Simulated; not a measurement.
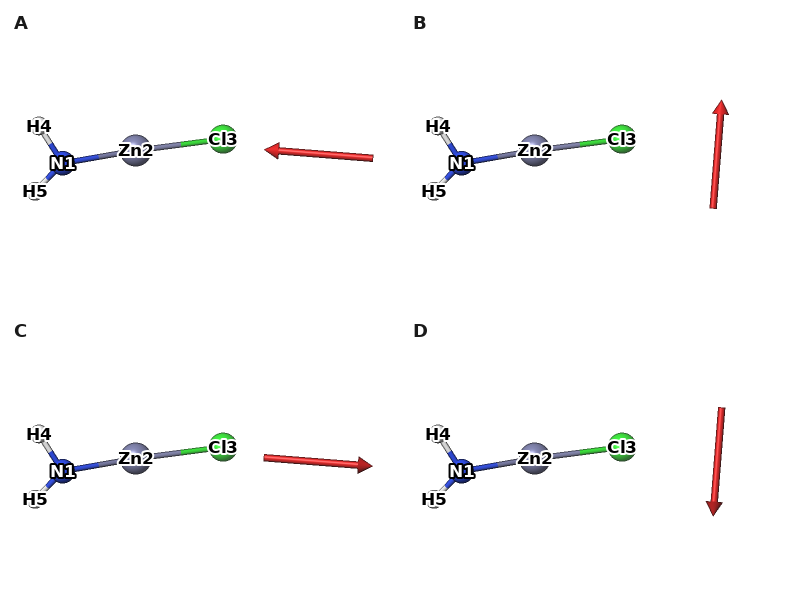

The same molecule four times, each with an arrow. The computed structure is the end point of a PBE0-D4/def2-TZVP optimisation. No frequency run is at hand to confirm it as a minimum. Properties computed with RKS PBE0-D4/def2-TZVP.

> Which arrow points along the dipole moment, from the negative to the positive end?

A. The dipole moment is 2.34 D; it points from the side of Cl3 to the side of H4, H5 (the outermost atoms at the two ends).

Cost: the PBE0-D4/def2-TZVP relaxation behind this (5 atoms in its input) took 10 s on 4 threads (processor not recorded). The program was a development build.
